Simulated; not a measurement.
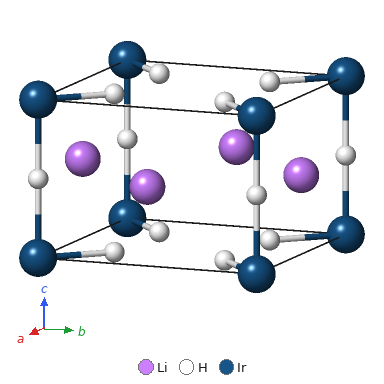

System: Li₂H₅Ir, space group P4/mmm (No. 123) (cell built by us, not taken from a database). The picture shows the cell.

The given structure:
```
CELL_PARAMETERS angstrom
4.80153 0.00000 0.00000
0.00000 4.80153 0.00000
0.00000 0.00000 3.27434
ATOMIC_POSITIONS crystal
Li 0.00000 0.50000 0.50000
Li 0.50000 0.00000 0.50000
H 0.00000 0.00000 0.50000
H 0.24720 0.24720 0.00000
H 0.75280 0.24720 0.00000
H 0.75280 0.75280 0.00000
H 0.24720 0.75280 0.00000
Ir 0.00000 0.00000 0.00000
```

Calculation: elastic stress-strain coefficients at zero temperature from small strains of the given cell, Voigt order xx yy zz yz xz xy, Cartesian axes of the cell vectors; plane waves with PAW datasets, Γ-centred k mesh. Level: PBE, no spin polarisation.

- wave cutoff: 420 eV
- k mesh: 8×8×12
- occupations: Fermi–Dirac
- smearing width: 0.15 eV
- ions: relaxed
- strain amplitude: 0.005

Predict the stiffness matrix in Voigt order.

Its least eigenvalue is negative (−9.3 GPa), so the crystal is mechanically unstable.

Stiffness matrix C (GPa), Voigt order:
```json
{"": "xx", "xx": "74.5", "yy": "2.4", "zz": "7.7", "yz": "0.0", "xz": "0.0", "xy": "0.0"}
{"": "yy", "xx": "2.4", "yy": "74.5", "zz": "7.7", "yz": "0.0", "xz": "0.0", "xy": "0.0"}
{"": "zz", "xx": "7.7", "yy": "7.7", "zz": "219.8", "yz": "0.0", "xz": "0.0", "xy": "0.0"}
{"": "yz", "xx": "0.0", "yy": "0.0", "zz": "0.0", "yz": "-9.3", "xz": "0.0", "xy": "0.0"}
{"": "xz", "xx": "0.0", "yy": "0.0", "zz": "0.0", "yz": "0.0", "xz": "-9.3", "xy": "0.0"}
{"": "xy", "xx": "0.0", "yy": "0.0", "zz": "0.0", "yz": "0.0", "xz": "0.0", "xy": "7.7"}
```

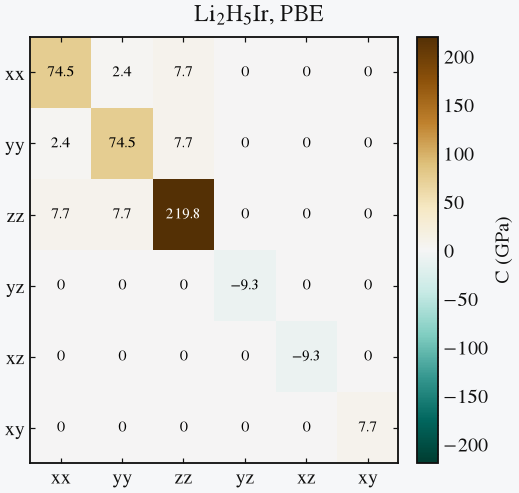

Limits of the calculation: cell is a saddle point at the zone centre; metal sensitive to the k mesh.

A run of the PBE elastic-constant calculation behind this (8 atoms in its input) took 2.8 min on 4 threads of Arm Neoverse V1, with a peak memory of 0.7 GiB. Command: `dft run input.yaml --threads 4 --pin off --max-ram 8192MiB --backend cpu --events-out ev --progress --plain --runs-dir out`. The host was shared with other jobs. The program was a development build.
